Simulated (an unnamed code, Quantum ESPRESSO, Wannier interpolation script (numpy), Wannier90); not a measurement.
## Is honeycomb sheet of Sb topological?

Aim: the topological invariants of the filled bands of honeycomb sheet of Sb with spin–orbit coupling.

Program: the unnamed code. Level of theory: PBE, plane waves, spinors with spin–orbit coupling. Results are calculated unless marked as measured.

## (1) The structure

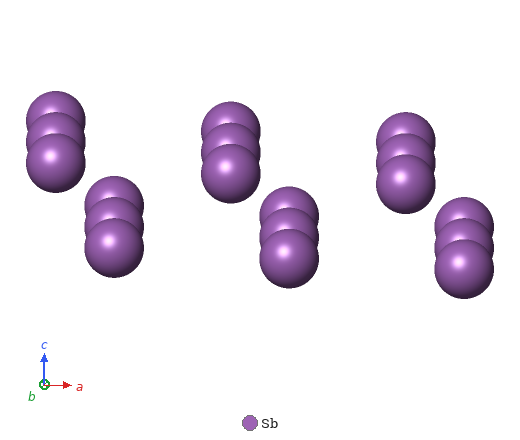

Start, viewed nearly edge on; antimony purple. 3×3×1 cells are drawn.

The cell holds 2 atoms: 2 Sb. Cell: a = 4.054 Å, b = 4.054 Å, c = 14.500 Å, α = 90.0°, β = 90.0°, γ = 120.0°. own sheet built from covalent radii, 13 A of vacuum; start for a relaxation. Vacuum lies along c.

 

## (2) Coarse relaxation

The built sheet is only a guess, so atoms and in-plane cell are relaxed first, cheaply: no spin–orbit coupling and a coarse mesh. The height of the cell is held.

Input file input.yaml:

```yaml
crystal:
  lattice:
    - [4.054035, 0.0, 0.0]
    - [-2.027018, 3.510897, 0.0]
    - [0.0, 0.0, 14.5]
  atoms:
    - { symbol: Sb, position: [0.33333333, 0.66666667, 0.55172414] }
    - { symbol: Sb, position: [0.66666667, 0.33333333, 0.44827586] }
kpoints:
  mp_grid: { grid: [5, 5, 1] }
scf:
  occupations: { method: fermi_dirac, width: 0.05 }
  max_iter: 100
  lower_state_search: "off"
hamiltonian:
  xc: pbe
  pseudopotentials: { kind: paw, paw: { folder: soft_1 } }
relax:
  adjacent_minimum: "off"
  f_tol: 0.05
  max_steps: 40
  cell: { fix: [c, alpha, beta] }
```

Started as:

```
$ dft run input.yaml --threads 4 --pin off --max-ram 10240MiB --backend cpu --events-out ev --progress --plain --runs-dir out
```

Numbers of over 12 decimals in the logs are rounded to 6 here.

The program printed:

```text
Engine: dft, x86_64-unknown-linux-gnu
Pseudopotentials: kind: paw
Pseudopotential: Sb, paw, valence charge 15, recommended cutoff 420 eV (normal), soft_1/Sb.paw
Functional definition: PBE
  parameter kappa = 0.804
  parameter beta = 0.066725
  exchange = pbe_x(kappa = kappa, mu = beta*pi^2/3)
  correlation = pbe_c(beta = beta)
Crystal: 2 atoms, lattice volume = 206.383 Å³
[...]
--- Relaxed structure (4 steps of the walk, 3 accepted, 1 SCFs on fresh bases) ---
  F+E_penalty+E_count = -12968.94871118 eV   max|allowed force component| = 2.864e-2 eV/Å   (the final SCF, on the basis selected at the relaxed cell)
  cell:  # Å, volume = 214.6920 Å³
    - [4.134839, 2.9442894980760374e-7, 0]
    - [-2.067420, 3.580876, 0]
    - [0, 0, 14.5]
  atoms:
    - { symbol: Sb, position: [0.333333, 0.666667, 0.556199] }
    - { symbol: Sb, position: [0.666667, 0.333333, 0.443801] }
[key lines of the parts left out:]
SCF converged after 6 iterations
Free energy (F): -12968.948711 eV
Fermi energy:    -0.087776 eV
P = ⅓ Tr σ = 0.0035 GPa (0.035 kbar)
```

The job ended after 2.5 s (4 threads of Intel Xeon Platinum 8259CL at 2.50GHz (Skylake/Cascade Lake), shared host; peak memory 0.49 GiB; 7.9 s of CPU time).

The steps of the relaxation:

```
step  energy less that of the first step (eV)  largest force component (eV/Å)  pressure (GPa)  volume (Å³)
   1                                   0.0000                          1.5430            1.68       206.38
   2                                   0.1345                          1.9474           -1.23       208.68
   3                                  -0.1303                          0.2262           -0.11       213.75
   4                                  -0.1336                          0.0284            0.00       214.69
  5*                                  -0.1339                          0.0286            0.00       214.69
```

Relaxation steps marked * repeat the geometry before them on a plane-wave basis chosen anew for their cell, so energy and pressure can jump there. Relaxation step 2 was tried and not accepted.

The run keeps the 12 symmetry operations that it works with, so distortions that break them were not tested.

```
cell as run  before  after  change
      a (Å)   4.054  4.135  +2.0 %
      b (Å)   4.054  4.135  +2.0 %
```

The atoms that moved most (Å, along periodic axes as changes of fractional coordinates times the final cell, across vacuum about the mean position):

```csv
atom,dx,dy,dz,length
Sb1,0.000,0.000,0.065,0.065
Sb2,0.000,0.000,-0.065,0.065
```

The relaxed structure:

```xyz
2
Lattice="4.1348 0.0000 0.0000 -2.0674 3.5809 0.0000 0.0000 0.0000 14.5000" Properties=species:S:1:pos:R:3
Sb    0.0000    2.3873    8.0649
Sb    2.0674    1.1936    6.4351
```

## (3) Relaxation

A finer mesh and a tighter force limit carry the relaxation on; a new start also renews the basis for the changed cell.

input.yaml, the sections that differ from step 2:

```yaml
crystal:
  lattice:
    - [4.1348390426, 2.944e-07, 0.0]
    - [-2.0674197763, 3.5808755042, 0.0]
    - [0.0, 0.0, 14.5]
  atoms:
    - { symbol: Sb, position: [0.3333333333, 0.6666666667, 0.5561990088] }
    - { symbol: Sb, position: [0.6666666667, 0.3333333333, 0.4438009912] }
kpoints:
  mp_grid: { grid: [7, 7, 1] }
relax:
  adjacent_minimum: "off"
  f_tol: 0.01
  max_steps: 60
  cell: { fix: [c, alpha, beta] }
# scf, hamiltonian: as in step 2
```

The program printed:

```text
[...]
Crystal: 2 atoms, lattice volume = 214.692 Å³
Basis set: ecut = 420 eV, 4129 PW (Γ), exchange–correlation on 60×60×200 points (8 copies of the dense FFT grid, shifted against one another)
Bands: 19, of which v1, the nominal top of the filled ones, is band 15 counted from 1 (14 counted from 0)
Symmetry: 12 space group operations
[...]
k-points: 8 of 49
[...]
-0.000000      -0.000283       0.000000
        0.000000       0.000000      -0.000282
  P = ⅓ Tr σ = -0.0003 GPa (-0.003 kbar)
--- Relaxed structure (4 steps of the walk, 3 accepted, 1 SCFs on fresh bases) ---
[...]
cell:  # Å, volume = 213.9329 Å³
    - [4.127523, 2.93903353976593e-7, 0]
    - [-2.063762, 3.574539, 0]
    - [0, 0, 14.5]
  atoms:
    - { symbol: Sb, position: [0.333333, 0.666667, 0.556240] }
    - { symbol: Sb, position: [0.666667, 0.333333, 0.443760] }
[key lines of the parts left out:]
SCF converged after 5 iterations
Free energy (F): -12968.985390 eV
Fermi energy:    -0.147799 eV
```

Run time: 2.8 s. Hardware: 4 threads; peak memory 0.5 GiB; 9 s of CPU time.

Step by step:

```
step  energy less that of the first step (eV)  largest force component (eV/Å)  pressure (GPa)  volume (Å³)
   1                                   0.0000                          0.0125           -0.04       214.69
   2                                  -0.0001                          0.0130            0.00       214.11
   3                                  -0.0001                          0.0161            0.00       213.73
   4                                  -0.0001                          0.0000            0.00       213.93
  5*                                  -0.0001                          0.0000            0.00       213.93
```

Relaxation steps marked * repeat the geometry before them on a plane-wave basis chosen anew for their cell, so energy and pressure can jump there. Relaxation step 3 was tried and not accepted.

Forces are held to the 12 operations that the run works with; a distortion that breaks them can't arise in this run.

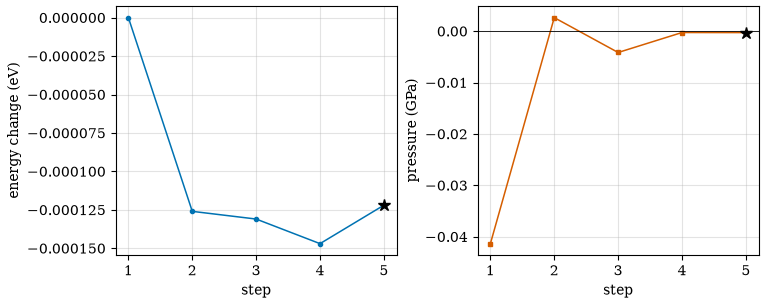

Energy and pressure along the relaxation. Stars mark steps on a basis chosen anew.

```
cell as run  before  after  change
      a (Å)   4.135  4.128  -0.2 %
      b (Å)   4.135  4.128  -0.2 %
```

The relaxed structure:

```xyz
2
Lattice="4.1275 0.0000 0.0000 -2.0638 3.5745 0.0000 0.0000 0.0000 14.5000" Properties=species:S:1:pos:R:3
Sb    0.0000    2.3830    8.0655
Sb    2.0638    1.1915    6.4345
```

## (4) Self-consistent run, the unnamed code

Spin–orbit coupling can change the order of the bands, so the run uses two-component states.

Input file input.yaml:

```yaml
crystal:
  lattice:
    - [4.1275227164, 2.939e-07, 0.0]
    - [-2.0637616127, 3.5745393801, 0.0]
    - [0.0, 0.0, 14.5]
  atoms:
    - { symbol: Sb, position: [0.3333333333, 0.6666666667, 0.5562398215] }
    - { symbol: Sb, position: [0.6666666667, 0.3333333333, 0.4437601785] }
kpoints:
  mp_grid: { grid: [6, 6, 1] }
  band_path:
    path:
      - [0.0, 0.0, 0.0]
      - [0.5, 0.0, 0.0]
      - [0.3333333333, 0.3333333333, 0.0]
      - [0.0, 0.0, 0.0]
    npoints: 15
scf:
  occupations: { method: fermi_dirac, width: 0.05 }
  n_extra_bands: 8
  max_iter: 120
  lower_state_search: "off"
hamiltonian:
  xc: pbe
  pseudopotentials: { kind: paw_fr, paw: { folder: soft_1 } }
magnetization:
  noncollinear: true
  spin_orbit: true
output:
  write_bands: true
  eigenvalues: true
checkpoint:
  write: ck
```

The program printed:

```text
[...]
non-collinear run that drives no moment, with spin-orbit: no starting moment large enough to seed its density (crystal.atoms[].spin), no starting occupations that ask for one, no magnetisation constraint and no magnetic field, so the semilocal B_xc is pinned to zero
Crystal: 2 atoms, lattice volume = 213.933 Å³
Basis set: ecut = 420 eV, 4105 PW (Γ)
[...]
k-point 0: bands = [... 26 lower, -0.8448, -0.8448, -0.5070, -0.5070, 0.7439, 0.7439, 1.8060, 1.8060, ... 4 higher]
  k-point 1: bands = [... 26 lower, -1.4740, -1.4740, -1.0676, -1.0676, 0.9869, 0.9869, 2.4092, 2.4092, ... 4 higher]
  k-point 2: bands = [... 26 lower, -2.1239, -2.1239, -1.5077, -1.5077, 0.5456, 0.5456, 2.3193, 2.3193, ... 4 higher]
  k-point 6: bands = [... 26 lower, -2.6322, -2.6322, -2.4531, -2.4531, 0.7844, 0.7844, 2.7635, 2.7635, ... 4 higher]
[key lines of the parts left out:]
SCF converged after 7 iterations
Magnetization: |M| = 0.0000 μB,  M = (+0.0000, +0.0000, +0.0000) μB
Free energy (F): -12973.799095 eV
Fermi energy:    -0.025637 eV
```

Run time: 10 s. Hardware: 4 threads; peak memory 0.88 GiB.

Numbers from this step:

| Property | Result |
| --- | --- |
| Fermi energy | -0.02564 eV |
| gap, the smaller of mesh and path | 1.034 eV |

The run, held to time reversal, converged; its Fermi energy lies at -0.03 eV on this program's zero.

## (5) Topological invariants

The run restarts from the converged density, follows the filled states over planes of the zone, and reads parities where the symmetry of the state allows it.

input.yaml, the sections that differ from step 4:

```yaml
kpoints:
  mp_grid: { grid: [6, 6, 1] }
checkpoint:
  read: ck
output:
  topological_invariants: true
# crystal, scf, hamiltonian, magnetization: as in step 4
```

The program printed:

```text
[...]
Crystal: 2 atoms, lattice volume = 213.933 Å³
Basis set: ecut = 420 eV, 4105 PW (Γ)
Bands: 38, of which v1, the nominal top of the filled ones, is band 30 counted from 1 (29 counted from 0)
Symmetry: 12 space group operations + 12 with time reversal
[...]
k-points: 7 of 36
[...]
--- Topological invariants of the lowest 30 bands, as many as the electrons (of this functional, at the state reached) ---
  two sampled axes: the sheet's index is ν = 0
  bands 30 and 31 are separated throughout the plane, as estimated from the states at the SCF's k-points
  smallest direct gap kept (no minimum is searched for): 1.2509 eV, known to 3.0e-4 eV, at k = (0.0000, 0.0000, 0.0000) in reciprocal vectors
  plane       ν
  k3 = 0      0
[key lines of the parts left out:]
Converged-ψ floor refinement (derivative, response, wavefunction or occupation consumer): ⟨swp⟩=6.9  Hψ=1092  notcnv=0
SCF converged after 3 iterations
Magnetization: |M| = 0.0000 μB,  M = (+0.0000, +0.0000, +0.0000) μB
Free energy (F): -12973.799095 eV
Fermi energy:    -0.025679 eV
```

It took 8.3 s on 4 threads; peak memory 0.92 GiB; 30 s of CPU time.

Planes of the zone:

```csv
normal,place,result
b3,centre,ν = 0
```

Odd-parity filled bands at the time-reversal-invariant points:

```
              k  odd bands
(0.0, 0.0, 0.0)         12
(0.0, 0.5, 0.0)         16
(0.5, 0.0, 0.0)         16
(0.5, 0.5, 0.0)         16
```

The Z₂ index is 0: no edge states are protected by time reversal.

## (6) What came out

```json
{
 "direct gap between filled and empty bands": "open",
 "Z₂ index of the sheet": "0"
}
```

**Reading.** The Z₂ index is 0: no edge states are protected by time reversal.

[Logs and program files are shortened in this print: banners, set-up blocks, solver, clock and traceback lines can be left out without a mark of their own.]

[Logs are printed without paths, hosts, clocks, repeated set-up lines and the standing remarks that a program may print on its own settings, such as how far it seeks lower states.]

[Hosts, paths, dates, database ids (printed as entryN), source tags and the programs' standing remarks are cut or masked in the printed files.]

[Where a cell is said to come from a database of computed structures, the database is the Materials Project.]

[Lattice constants of own cells that a recipe calls measured were typed without a cited source.]

[This study's Quantum ESPRESSO runs used version 7.5.]
